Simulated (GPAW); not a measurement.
**BHBr: convergence calculation**

System: BHBr, multiplicity 2, SMILES [BH]Br.
Method: WC/plane waves, UKS, scalar-relativistic datasets (GPAW 26.7.0).

The geometry comes from this level: PBE0-D4/def2-TZVP.

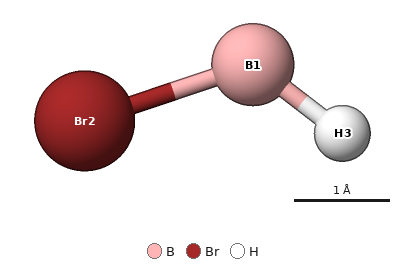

Fig. 1: The input geometry (ball-and-stick view, seen on its broad side; atoms are numbered from 1 in the order of the input). Bond lengths as drawn: B–Br 1.87 Å and B–H 1.19 Å.

**Input (run_conv.py)**
```python
import numpy as np
from ase.io.zmatrix import parse_zmatrix
from ase.units import Debye
from gpaw import GPAW, PW, setup_paths
from gpaw.atom.configurations import parameters
from gpaw.atom.generator import Generator

# Structure
zmat = """
B
Br 1 r2
H 1 r3 2 a3
"""
values = dict(r2=1.867667, r3=1.192562, a3=123.5509)
mol = parse_zmatrix(zmat, defs=values)
mol.set_initial_magnetic_moments([0.5, 0.5, 0.0])
mol.center(vacuum=4.5)

# Generate the setups first
for symbol in ["B", "Br", "H"]:
    Generator(symbol, xcname="WC", scalarrel=True, nofiles=True, txt=None).run(**parameters[symbol])
setup_paths.insert(0, ".")

energies, dipoles, levels = [], [], []
for ecut in [300, 400, 500]:
    calculator = GPAW(mode=PW(ecut),
                      xc="WC",
                      occupations={"name": "fermi-dirac", "width": 0.0, "fixmagmom": True},
                      maxiter=150,
                      symmetry="off",
                      txt=None)
    mol.calc = calculator
    energies.append(mol.get_potential_energy())
    dipoles.append(np.linalg.norm(mol.get_dipole_moment()) / Debye)
    levels.append(calculator.get_homo_lumo())
    print(f'ecut = {ecut}: E = {energies[-1]:.4f} eV, dipole = {dipoles[-1]:.3f} D, HOMO = {levels[-1][0]:.3f} eV, {calculator.get_number_of_iterations()} iterations')
```

Machine: 1 thread of Arm Neoverse V1, 24 GiB of memory available, shared host.

Command:
```bash
OMP_NUM_THREADS=1 python run_conv.py
```

**Log**
```
ecut = 300: E = -9.6326 eV, dipole = 0.567 D, HOMO = -4.515 eV, 10 iterations
ecut = 400: E = -9.8230 eV, dipole = 0.569 D, HOMO = -4.524 eV, 10 iterations
ecut = 500: E = -9.8529 eV, dipole = 0.570 D, HOMO = -4.526 eV, 10 iterations
```

**Results in brief**

```csv
quantity,value
outcome,converged
wall time,34 s
peak memory,0.53 GiB
```

**Notes**

Further notes kept with the run: datasets made with stock radii, not tested.
